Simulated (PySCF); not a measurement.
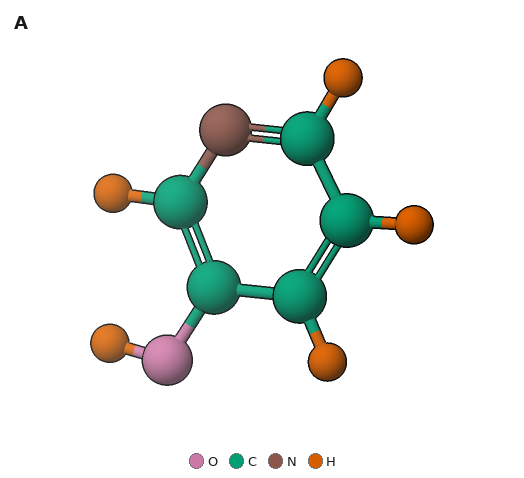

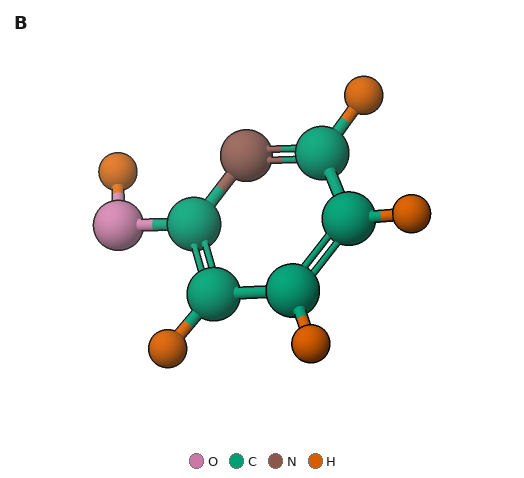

2 stationary structures of one formula. Geometries: PBE0-D3(BJ)/def2-SVP. Electronic energies: PBE0-D3(BJ)/def2-SVP (PySCF 2.14.0), without zero-point energy. No frequency run is at hand to confirm each as a minimum.

How are they related?

They are constitutional isomers of C5H5NO: A `Oc1cccnc1`, B `Oc1ccccn1`.

Which structure is the most stable?

B is lowest; A lies 44.0 kJ/mol above it.

Time and hardware: of two timed runs behind this (PBE0-D3(BJ)/def2-SVP geometry optimisation; inputs of 12 atoms), the shorter needed 21 s of wall time and the longer 27 s, on one thread (processor not recorded).
